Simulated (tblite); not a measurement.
## Geometry relaxation, with input and output: C6H15Cl3SSi2 (part 2 of 2)

C6H15Cl3SSi2; GFN2-xTB geometry optimisation, gas phase (tblite 0.8.0). 

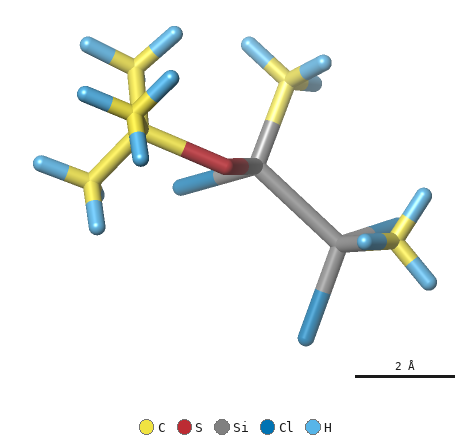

Fig. 1: The geometry at step 169 of the log (stick view, seen at a tilt).

**Trajectory as extended XYZ, continued**
```
27
Properties=species:S:1:pos:R:3:forces:R:3 step=84 energy=-1115.86618
C    -2.9250   -0.0275    1.3207   -0.0020   0.0010   0.0060
C    -2.0254   -0.1596    0.0970   -0.0020   0.0000   0.0010
C    -2.0971    1.0977   -0.7538    0.0020  -0.0020   0.0000
C    -2.3852   -1.4007   -0.7041   -0.0050   0.0030  -0.0020
S    -0.3040   -0.3790    0.7954   -0.0010  -0.0040   0.0000
Si    1.1741   -0.0293   -0.7414   -0.0040   0.0120  -0.0060
C     1.4517    1.8453   -0.9895    0.0030   0.0020  -0.0010
Cl    0.6198   -0.7714   -2.5637   -0.0050   0.0010   0.0010
Si    3.1080   -1.0356    0.0701    0.0100  -0.0010   0.0130
C     3.5317   -0.4290    1.8225   -0.0010   0.0000   0.0020
Cl    3.0298   -3.0605    0.1051   -0.0020  -0.0120  -0.0060
Cl    4.6577   -0.5230   -1.1536    0.0100   0.0100  -0.0030
H    -2.8287   -0.9032    1.9570   -0.0010  -0.0090   0.0040
H    -3.9636    0.0690    1.0111   -0.0030   0.0000  -0.0040
H    -2.6479    0.8481    1.9020   -0.0030   0.0100   0.0020
H    -1.7204    1.9546   -0.2000    0.0000   0.0030  -0.0080
H    -1.5220    0.9826   -1.6689    0.0060   0.0020   0.0030
H    -3.1342    1.2912   -1.0245    0.0030   0.0010   0.0000
H    -2.3062   -2.2881   -0.0803    0.0040   0.0010  -0.0100
H    -1.7267   -1.5168   -1.5603    0.0020  -0.0080   0.0050
H    -3.4085   -1.3191   -1.0667   -0.0090  -0.0050   0.0090
H     0.6461    2.3164   -1.5468    0.0060  -0.0090   0.0030
H     2.3738    2.0211   -1.5367   -0.0030   0.0050   0.0010
H     1.5326    2.3550   -0.0336    0.0040  -0.0020  -0.0070
H     4.4190   -0.9222    2.2123   -0.0060  -0.0010  -0.0040
H     2.7123   -0.6302    2.5062    0.0010   0.0040   0.0010
H     3.7183    0.6407    1.8366   -0.0030  -0.0030   0.0000
27
Properties=species:S:1:pos:R:3:forces:R:3 step=105 energy=-1115.86714
C    -2.9168   -0.0214    1.3284   -0.0010   0.0020  -0.0020
C    -2.0208   -0.1552    0.1017   -0.0010  -0.0010   0.0040
C    -2.1035    1.0948   -0.7587    0.0010  -0.0030   0.0000
C    -2.3789   -1.4048   -0.6871    0.0020  -0.0010   0.0010
S    -0.2944   -0.3586    0.7926    0.0010  -0.0040   0.0130
Si    1.1810   -0.0183   -0.7500   -0.0020   0.0050   0.0070
C     1.4591    1.8545   -1.0077    0.0020   0.0010  -0.0030
Cl    0.6120   -0.7642   -2.5653   -0.0020  -0.0070  -0.0100
Si    3.1138   -1.0297    0.0629   -0.0100  -0.0010  -0.0080
C     3.5083   -0.4529    1.8314    0.0000   0.0010   0.0090
Cl    3.0414   -3.0561    0.0443    0.0020   0.0030   0.0030
Cl    4.6825   -0.4838   -1.1221    0.0030   0.0080  -0.0070
H    -2.8032   -0.8873    1.9760    0.0000   0.0070  -0.0040
H    -3.9580    0.0513    1.0198    0.0010   0.0060   0.0060
H    -2.6547    0.8679    1.8964    0.0000  -0.0050  -0.0010
H    -1.7422    1.9613   -0.2093   -0.0020   0.0000  -0.0050
H    -1.5194    0.9813   -1.6684    0.0030  -0.0010   0.0010
H    -3.1408    1.2715   -1.0396    0.0010   0.0040   0.0050
H    -2.2658   -2.2893   -0.0648   -0.0020  -0.0010   0.0020
H    -1.7415   -1.5118   -1.5601   -0.0010  -0.0020  -0.0030
H    -3.4141   -1.3432   -1.0193    0.0040  -0.0050  -0.0060
H     0.6636    2.3155   -1.5874    0.0040   0.0000   0.0020
H     2.3920    2.0279   -1.5368   -0.0030   0.0090  -0.0010
H     1.5174    2.3749   -0.0559    0.0050  -0.0050  -0.0050
H     4.3699   -0.9754    2.2393    0.0040  -0.0070   0.0020
H     2.6664   -0.6330    2.4927   -0.0080  -0.0060   0.0030
H     3.7268    0.6104    1.8593   -0.0010   0.0040  -0.0020
27
Properties=species:S:1:pos:R:3:forces:R:3 step=127 energy=-1115.86815
C    -2.9044   -0.0045    1.3371    0.0040   0.0040  -0.0110
C    -2.0127   -0.1521    0.1094    0.0190  -0.0020  -0.0080
C    -2.1043    1.0853   -0.7689   -0.0010  -0.0040   0.0050
C    -2.3637   -1.4161   -0.6599    0.0030   0.0030  -0.0050
S    -0.2816   -0.3322    0.7964   -0.0030   0.0010  -0.0170
Si    1.1809   -0.0034   -0.7626   -0.0140  -0.0180  -0.0010
C     1.4648    1.8660   -1.0354   -0.0070  -0.0020  -0.0030
Cl    0.6012   -0.7710   -2.5684    0.0080   0.0140   0.0220
Si    3.1137   -1.0095    0.0515    0.0210   0.0050  -0.0010
C     3.4680   -0.4924    1.8475   -0.0030  -0.0020   0.0030
Cl    3.0829   -3.0352   -0.0338    0.0020   0.0010  -0.0050
Cl    4.6833   -0.3876   -1.0970    0.0010  -0.0060   0.0110
H    -2.7930   -0.8652    1.9915   -0.0050   0.0020  -0.0020
H    -3.9451    0.0724    1.0293   -0.0150  -0.0020   0.0110
H    -2.6358    0.8880    1.8962    0.0000   0.0040   0.0070
H    -1.7476    1.9609   -0.2310    0.0040  -0.0020  -0.0120
H    -1.5208    0.9622   -1.6781   -0.0050   0.0050   0.0140
H    -3.1429    1.2541   -1.0503    0.0010  -0.0070   0.0030
H    -2.2262   -2.2930   -0.0312   -0.0070   0.0110   0.0030
H    -1.7389   -1.5217   -1.5422    0.0020  -0.0050   0.0010
H    -3.4046   -1.3749   -0.9772    0.0030  -0.0020   0.0010
H     0.6685    2.3265   -1.6134   -0.0120   0.0080  -0.0070
H     2.3955    2.0340   -1.5696    0.0020  -0.0010  -0.0050
H     1.5301    2.3916   -0.0872    0.0030  -0.0010   0.0060
H     4.2995   -1.0505    2.2701    0.0130  -0.0110  -0.0060
H     2.5992   -0.6679    2.4743   -0.0140  -0.0040   0.0060
H     3.7142    0.5627    1.9151   -0.0030   0.0100  -0.0090
27
Properties=species:S:1:pos:R:3:forces:R:3 step=148 energy=-1115.86975
C    -2.8865    0.0298    1.3471    0.0020   0.0000   0.0020
C    -2.0010   -0.1436    0.1179   -0.0020  -0.0040   0.0020
C    -2.1060    1.0715   -0.7890    0.0050  -0.0040   0.0020
C    -2.3477   -1.4289   -0.6172   -0.0010  -0.0030  -0.0030
S    -0.2651   -0.3003    0.7981    0.0040  -0.0030   0.0000
Si    1.1887    0.0111   -0.7729    0.0080   0.0030   0.0020
C     1.4575    1.8781   -1.0757   -0.0030  -0.0080  -0.0020
Cl    0.5992   -0.7805   -2.5632   -0.0010  -0.0030  -0.0020
Si    3.1354   -0.9767    0.0362   -0.0050   0.0120  -0.0020
C     3.4099   -0.5587    1.8709    0.0000  -0.0030   0.0010
Cl    3.1745   -2.9923   -0.1819   -0.0030  -0.0120   0.0010
Cl    4.7260   -0.2428   -1.0110   -0.0050   0.0030  -0.0020
H    -2.7897   -0.8286    2.0069    0.0010   0.0050   0.0030
H    -3.9278    0.1253    1.0448    0.0070  -0.0080   0.0010
H    -2.5981    0.9204    1.9001   -0.0040   0.0020  -0.0030
H    -1.7450    1.9611   -0.2776   -0.0040   0.0000  -0.0030
H    -1.5320    0.9273   -1.7006   -0.0010   0.0050  -0.0030
H    -3.1483    1.2303   -1.0627    0.0070  -0.0040   0.0020
H    -2.2116   -2.2866    0.0374   -0.0020   0.0020   0.0060
H    -1.7181   -1.5598   -1.4926    0.0010   0.0010  -0.0060
H    -3.3871   -1.4009   -0.9402   -0.0020   0.0100   0.0000
H     0.6309    2.3336   -1.6147    0.0050   0.0070   0.0010
H     2.3592    2.0393   -1.6599   -0.0060   0.0070  -0.0010
H     1.5742    2.4113   -0.1365   -0.0020  -0.0030  -0.0050
H     4.2186   -1.1447    2.3004    0.0030  -0.0010   0.0000
H     2.5111   -0.7587    2.4466    0.0040   0.0000   0.0080
H     3.6588    0.4903    2.0015   -0.0080  -0.0020   0.0050
27
Properties=species:S:1:pos:R:3:forces:R:3 step=169 energy=-1115.87090
C    -2.8634    0.0546    1.3552   -0.0020   0.0010  -0.0020
C    -1.9878   -0.1393    0.1221    0.0070  -0.0040   0.0010
C    -2.0976    1.0615   -0.8027   -0.0030  -0.0040   0.0050
C    -2.3452   -1.4332   -0.5927    0.0010   0.0020  -0.0030
S    -0.2480   -0.2899    0.7926   -0.0030  -0.0060   0.0000
Si    1.1952    0.0222   -0.7872   -0.0030  -0.0060   0.0030
C     1.4426    1.8881   -1.1106    0.0000  -0.0020  -0.0020
Cl    0.6043   -0.7983   -2.5651    0.0030   0.0040   0.0080
Si    3.1441   -0.9489    0.0360   -0.0020  -0.0120   0.0010
C     3.3741   -0.6129    1.8940   -0.0040   0.0010  -0.0010
Cl    3.2271   -2.9540   -0.2709    0.0020   0.0100   0.0030
Cl    4.7402   -0.1364   -0.9413    0.0020   0.0010  -0.0040
H    -2.7452   -0.7821    2.0390    0.0030   0.0030   0.0000
H    -3.9089    0.1225    1.0613   -0.0060  -0.0020  -0.0020
H    -2.5855    0.9662    1.8781   -0.0010   0.0000   0.0040
H    -1.7432    1.9610   -0.3040   -0.0010  -0.0020  -0.0050
H    -1.5228    0.9076   -1.7124   -0.0090   0.0020   0.0040
H    -3.1411    1.2083   -1.0778    0.0020   0.0080  -0.0050
H    -2.2283   -2.2806    0.0789    0.0050   0.0040  -0.0040
H    -1.7106   -1.5880   -1.4608    0.0060  -0.0010   0.0030
H    -3.3810   -1.3945   -0.9262   -0.0020   0.0010   0.0050
H     0.5905    2.3421   -1.6094   -0.0010  -0.0020  -0.0060
H     2.3143    2.0512   -1.7380    0.0040   0.0050   0.0010
H     1.6024    2.4233   -0.1791    0.0030   0.0000   0.0000
H     4.1931   -1.1948    2.3097    0.0010   0.0040  -0.0050
H     2.4731   -0.8649    2.4451   -0.0030  -0.0070  -0.0020
H     3.5876    0.4357    2.0786    0.0010   0.0000   0.0020
27
Properties=species:S:1:pos:R:3:forces:R:3 step=190 energy=-1115.87135
C    -2.8594    0.0651    1.3588   -0.0040   0.0020   0.0040
C    -1.9827   -0.1333    0.1271   -0.0090   0.0010   0.0020
C    -2.0997    1.0604   -0.8058   -0.0020   0.0010   0.0010
C    -2.3345   -1.4331   -0.5791    0.0000  -0.0030   0.0010
S    -0.2428   -0.2728    0.7969    0.0110  -0.0020   0.0040
Si    1.1976    0.0297   -0.7873    0.0020   0.0000  -0.0020
C     1.4412    1.8927   -1.1302    0.0030   0.0000  -0.0020
Cl    0.6058   -0.8024   -2.5592   -0.0030  -0.0020   0.0020
Si    3.1492   -0.9380    0.0335   -0.0010   0.0030   0.0070
C     3.3536   -0.6434    1.9012    0.0030  -0.0010  -0.0040
Cl    3.2606   -2.9351   -0.3082   -0.0020  -0.0080  -0.0060
Cl    4.7447   -0.0906   -0.9148   -0.0010   0.0030   0.0020
H    -2.7268   -0.7584    2.0558    0.0020  -0.0020  -0.0050
H    -3.9063    0.1114    1.0656   -0.0020   0.0000   0.0000
H    -2.5960    0.9889    1.8677    0.0020   0.0020   0.0010
H    -1.7360    1.9625   -0.3191   -0.0020   0.0030  -0.0030
H    -1.5373    0.8971   -1.7215    0.0010   0.0030   0.0020
H    -3.1459    1.2090   -1.0695    0.0000   0.0060  -0.0030
H    -2.2099   -2.2755    0.0971    0.0000  -0.0040   0.0020
H    -1.7007   -1.5892   -1.4474    0.0000  -0.0020  -0.0030
H    -3.3717   -1.4022   -0.9090    0.0010  -0.0030  -0.0010
H     0.5884    2.3373   -1.6364    0.0010   0.0000  -0.0020
H     2.3135    2.0506   -1.7580    0.0040   0.0020  -0.0050
H     1.5994    2.4410   -0.2061   -0.0040  -0.0040   0.0060
H     4.1835   -1.2159    2.3085   -0.0020   0.0030   0.0010
H     2.4533   -0.9341    2.4346    0.0080   0.0030   0.0020
H     3.5390    0.4046    2.1169   -0.0060  -0.0030   0.0000
27
Properties=species:S:1:pos:R:3:forces:R:3 step=211 energy=-1115.87167
C    -2.8589    0.0729    1.3602   -0.0020   0.0000   0.0020
C    -1.9824   -0.1272    0.1287    0.0030   0.0000   0.0030
C    -2.1024    1.0634   -0.8082    0.0000   0.0000  -0.0010
C    -2.3289   -1.4323   -0.5704   -0.0030   0.0020  -0.0010
S    -0.2410   -0.2588    0.7988   -0.0010  -0.0010   0.0040
Si    1.1969    0.0293   -0.7898    0.0050   0.0000   0.0000
C     1.4425    1.8901   -1.1431    0.0010   0.0010  -0.0010
Cl    0.6018   -0.8169   -2.5537   -0.0010   0.0020  -0.0010
Si    3.1498   -0.9331    0.0338   -0.0010   0.0010   0.0030
C     3.3445   -0.6628    1.9059    0.0010   0.0000   0.0070
Cl    3.2815   -2.9233   -0.3438    0.0010   0.0030   0.0010
Cl    4.7433   -0.0521   -0.8873    0.0000  -0.0010  -0.0020
H    -2.7190   -0.7460    2.0612   -0.0010   0.0000   0.0000
H    -3.9066    0.1093    1.0683   -0.0010   0.0030  -0.0010
H    -2.6014    1.0016    1.8633    0.0010  -0.0010   0.0010
H    -1.7354    1.9668   -0.3264   -0.0010   0.0010   0.0000
H    -1.5436    0.8965   -1.7254    0.0050  -0.0010   0.0000
H    -3.1490    1.2139   -1.0689   -0.0030  -0.0040   0.0000
H    -2.1983   -2.2705    0.1102   -0.0010   0.0010  -0.0020
H    -1.6968   -1.5898   -1.4397    0.0000  -0.0010   0.0010
H    -3.3669   -1.4088   -0.8980   -0.0050  -0.0010  -0.0020
H     0.5932    2.3322   -1.6573    0.0000  -0.0010  -0.0020
H     2.3193    2.0455   -1.7654    0.0010   0.0010  -0.0020
H     1.5938    2.4420   -0.2199   -0.0020   0.0000   0.0000
H     4.1964   -1.2093    2.3032    0.0010   0.0010   0.0000
H     2.4578   -0.9944    2.4381    0.0000  -0.0020  -0.0060
H     3.4900    0.3881    2.1377   -0.0010  -0.0020  -0.0020
27
Properties=species:S:1:pos:R:3:forces:R:3 step=233 energy=-1115.87188
C    -2.8563    0.0819    1.3639    0.0000   0.0000  -0.0010
C    -1.9805   -0.1235    0.1327    0.0000   0.0000  -0.0010
C    -2.1024    1.0617   -0.8107    0.0000   0.0000   0.0000
C    -2.3283   -1.4316   -0.5607    0.0010   0.0010   0.0000
S    -0.2381   -0.2507    0.8011    0.0000   0.0000   0.0000
Si    1.1984    0.0325   -0.7904   -0.0020   0.0010   0.0020
C     1.4421    1.8909   -1.1580   -0.0010   0.0000   0.0000
Cl    0.6011   -0.8239   -2.5488    0.0010  -0.0010  -0.0020
Si    3.1539   -0.9240    0.0342    0.0020   0.0000   0.0020
C     3.3359   -0.6836    1.9116   -0.0010   0.0010   0.0000
Cl    3.3069   -2.9067   -0.3736    0.0010   0.0000   0.0000
Cl    4.7437   -0.0145   -0.8653    0.0000   0.0000   0.0000
H    -2.7223   -0.7384    2.0645    0.0000   0.0010   0.0000
H    -3.9035    0.1257    1.0710   -0.0010   0.0010   0.0010
H    -2.5929    1.0084    1.8677    0.0010   0.0010   0.0000
H    -1.7455    1.9706   -0.3316    0.0010  -0.0020   0.0010
H    -1.5361    0.8939   -1.7232   -0.0010   0.0010   0.0010
H    -3.1485    1.2024   -1.0791    0.0010   0.0010  -0.0010
H    -2.1997   -2.2670    0.1236   -0.0010   0.0010  -0.0010
H    -1.6949   -1.5939   -1.4282   -0.0020   0.0000   0.0000
H    -3.3659   -1.4078   -0.8900    0.0020  -0.0020   0.0010
H     0.5959    2.3264   -1.6830    0.0000  -0.0010   0.0000
H     2.3233    2.0425   -1.7751   -0.0010   0.0010   0.0010
H     1.5849    2.4519   -0.2389   -0.0010  -0.0010   0.0000
H     4.2081   -1.2038    2.3001   -0.0020   0.0000  -0.0010
H     2.4617   -1.0603    2.4341    0.0010   0.0000   0.0000
H     3.4391    0.3674    2.1641    0.0000  -0.0010   0.0000
```

Time and hardware: the GFN2-xTB geometry optimisation behind this (27 atoms in its input) needed 8.5 s of wall time on one thread of Arm Neoverse N1. The host was shared with other jobs.
